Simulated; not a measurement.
# One shape, several levels: triplet GeH4

Wanted: a comparison of 5 runs (UB2PLYP/def2-TZVP, UB3LYP/def2-TZVP, UPBE-QIDH/def2-TZVP, UPBE0/def2-TZVP, RPA@PBE/def2-TZVP) of triplet GeH4. 

The results are computed with an electronic-structure code.

37 further runs of the same task are left out: 37 set aside as unsound or not needed.

**1. Starting point**

The species is GeH4 (5 atoms), meant as a triplet with charge 0. SMILES of the parent species: `[GeH4]`. The coordinates come from a PBE0-D4/def2-TZVP relaxation. That shape belongs to the parent species and isn't relaxed for this state.

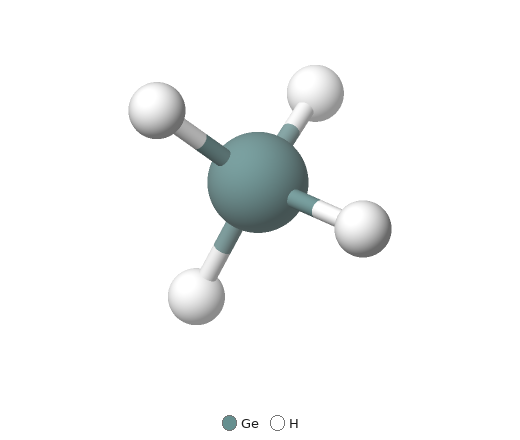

Viewed from a chosen angle; germanium teal, hydrogen white.

**2. A single-point energy at UB2PLYP/def2-TZVP (run 1)**

Contents of input.yaml:

```yaml
crystal:
  periodic: [false, false, false]
  atoms:
    - symbol: Ge
      position_ang: [0.000100, 0.000100, -0.000000]
    - symbol: H
      position_ang: [1.148100, -0.756300, 0.680600]
    - symbol: H
      position_ang: [-1.238800, -0.030000, 0.904200]
    - symbol: H
      position_ang: [-0.329200, -0.669100, -1.340600]
    - symbol: H
      position_ang: [0.419800, 1.455400, -0.244100]
basis:
  gaussian:
    orbitals: def2-TZVP
magnetization:
  spin_polarized: true
  initial_magnetization: 2
accuracy: high
hamiltonian:
  xc: {name: B2PLYP}
output: {orbitals: {seedname: orbitals}}
correlation:
  frozen_orbitals: {Ge: 9, H: 0}
```

The run is started by

```sh
$ dft run input.yaml --threads 1 --pin off --max-ram 3480MiB --events-out events.jsonl --progress --plain --runs-dir runs
```

The program printed:

```text
Warning: RAYON_NUM_THREADS=1 ignored (pool sized by the plan → 1); use --threads N
Functional definition: B2PLYP
  name "B2PLYP"
  parameter a = 0.53
  parameter c = 0.27
  exchange = (1 - a)*b88_x + a*exact_x
  correlation = (1 - c)*lyp_c + c*(mp2_os + mp2_ss)
1242 factors; integrals over basis functions are off by at most 4.7e-9 eV
mean field evaluation 1: about -56560.5543 eV, gradient 1.0e1 eV
mean field evaluation 2: about -56560.5867 eV, gradient 1.0e1 eV
mean field evaluation 4: about -56561.5456 eV, gradient 1.8e0 eV
mean field evaluation 8: about -56561.8461 eV, gradient 5.9e-1 eV
mean field evaluation 16: about -56561.9012 eV, gradient 3.5e-2 eV
mean field evaluation 32: about -56561.9014 eV, gradient 4.0e-5 eV
mean field evaluation 64: about -56561.8040 eV, gradient 1.3e0 eV
mean field -56561.90144707 eV, -2078.6115391460 hartree, gradient 8.5e-8 eV, S^2 2.002848; 6 other end points of the search recorded, 0 dependent functions left out
9 core orbitals not correlated: weight in the atoms' cores, before any rotation towards them, 1.000 or more for the frozen orbitals, at most 0.000 for the correlated occupied ones
reference -56561.90147049 eV, -2078.6115400067 hartree; 10, 8 occupied and 53, 55 virtual orbitals, 1242 factors
second order -8.72754129 eV of doubles, -0.00000000 eV of singles
Total energy: -56564.25790664 eV, -2078.6981374379 hartree
```

Run time: 15 s. Hardware: 1 thread of Arm Neoverse V1, shared host; peak memory 0.23 GiB.

**3. A single-point energy at UB3LYP/def2-TZVP (run 2)**

Contents of in.yaml:

```yaml
crystal:
  periodic: [false, false, false]
  atoms:
    - {symbol: Ge, position_ang: [0.000100, 0.000100, -0.000000]}
    - {symbol: H, position_ang: [1.148100, -0.756300, 0.680600]}
    - {symbol: H, position_ang: [-1.238800, -0.030000, 0.904200]}
    - {symbol: H, position_ang: [-0.329200, -0.669100, -1.340600]}
    - {symbol: H, position_ang: [0.419800, 1.455400, -0.244100]}
basis:
  gaussian:
    orbitals: def2-TZVP
magnetization:
  spin_polarized: true
  initial_magnetization: 2
hamiltonian:
  xc: {name: B3LYP}
accuracy: high
output: {orbitals: {seedname: orbitals}}
```

The run is started by

```sh
$ dft run in.yaml --threads 1 --pin off --max-ram 3480MiB --events-out events.jsonl --progress --plain --runs-dir runs
```

The program printed:

```text
Warning: RAYON_NUM_THREADS=1 ignored (pool sized by the plan → 1); use --threads N
Functional definition: B3LYP
  name "B3LYP"
  parameter a0 = 0.2
  parameter ax = 0.72
  parameter ac = 0.81
  exchange = (1 - a0 - ax)*slater_x + ax*b88_x + a0*exact_x
  correlation = (1 - ac)*vwn_rpa_c + ac*lyp_c
1242 factors; integrals over basis functions are off by at most 4.7e-9 eV
mean field evaluation 1: about -56574.9932 eV, gradient 1.4e1 eV
mean field evaluation 2: about -56572.6107 eV, gradient 2.2e1 eV
mean field evaluation 4: about -56576.0008 eV, gradient 1.7e0 eV
mean field evaluation 8: about -56576.1435 eV, gradient 6.1e-1 eV
mean field evaluation 16: about -56576.2479 eV, gradient 9.8e-2 eV
mean field evaluation 32: about -56576.2490 eV, gradient 7.1e-5 eV
mean field evaluation 64: about -56576.1678 eV, gradient 1.3e0 eV
mean field -56576.24900639 eV, -2079.1388022258 hartree, gradient 9.6e-8 eV, S^2 2.001811; 6 other end points of the search recorded, 0 dependent functions left out
reference -56576.24904192 eV, -2079.1388035317 hartree; 19, 17 occupied and 53, 55 virtual orbitals, 1242 factors
Total energy: -56576.24904192 eV, -2079.1388035317 hartree
```

It took 16 s on 1 thread of Arm Neoverse V1, shared host; peak memory 0.23 GiB.

Runs 3 to 4 aren't shown in full; the table further down has their settings and results.

**4. The energy at RPA@PBE/def2-TZVP (run 5)**

Contents of job.yaml:

```yaml
crystal:
  periodic: [false, false, false]
  atoms:
    - {symbol: Ge, position_ang: [0.000100, 0.000100, -0.000000]}
    - {symbol: H, position_ang: [1.148100, -0.756300, 0.680600]}
    - {symbol: H, position_ang: [-1.238800, -0.030000, 0.904200]}
    - {symbol: H, position_ang: [-0.329200, -0.669100, -1.340600]}
    - {symbol: H, position_ang: [0.419800, 1.455400, -0.244100]}
basis:
  gaussian: {orbitals: def2-TZVP}
correlation: {method: rpa, frozen_orbitals: {Ge: 9, H: 0}}
magnetization: {spin_polarized: true, initial_magnetization: 2}
accuracy: high
hamiltonian: {xc: {name: PBE}}
```

The run is started by

```sh
$ dft run job.yaml --threads 1 --pin off --max-ram 3480MiB --events-out events.jsonl --progress --plain --runs-dir runs
```

The program printed (excerpt; [...] marks lines left out):

```text
Warning: RAYON_NUM_THREADS=1 ignored (pool sized by the plan → 1); use --threads N
Functional definition: PBE
  name "PBE"
[...]
1242 factors; integrals over basis functions are off by at most 4.7e-9 eV
[...]
mean field -56566.08014907 eV, -2078.7651036121 hartree, gradient 5.5e-8 eV, S^2 2.001735; 18 other end points of the search recorded, 0 dependent functions left out
9 core orbitals not correlated: weight in the atoms' cores, before any rotation towards them, 1.000 or more for the frozen orbitals, at most 0.000 for the correlated occupied ones
reference -56527.23960447 eV, -2077.3377399252 hartree; 10, 8 occupied and 53, 55 virtual orbitals, 1242 factors
Total energy: -56539.78953993 eV, -2077.7989415464 hartree
```

It took 27 s on 1 thread of Arm Neoverse V1, shared host; peak memory 0.2 GiB.

**5. The series**

```
run                level  frozen core orbitals   energy (Eh)  HOMO energy (eV)   ⟨S²⟩  wall time
  1    UB2PLYP/def2-TZVP                     9  -2078.698137             -2.56  2.003       15 s
  2     UB3LYP/def2-TZVP                     –  -2079.138804             -1.82  2.002       16 s
  3  UPBE-QIDH/def2-TZVP                     9  -2078.477208             -3.21  2.004       16 s
  4      UPBE0/def2-TZVP                     –  -2078.817642             -2.00  2.002       15 s
  5    RPA@PBE/def2-TZVP                     9  -2077.798942                 –  2.002       27 s
```

**6. What came out**

| quantity | value |
| --- | --- |
| run 5: total energy | -2077.79894 Eh |
| run 5: RPA correlation energy (valence) | -461.2 mEh |
| run 5: ⟨S²⟩ of the reference determinant | 2.002 |

What this shows: Totals of different functionals can't be ranked against each other. All runs together took 89 s, the longest 27 s.
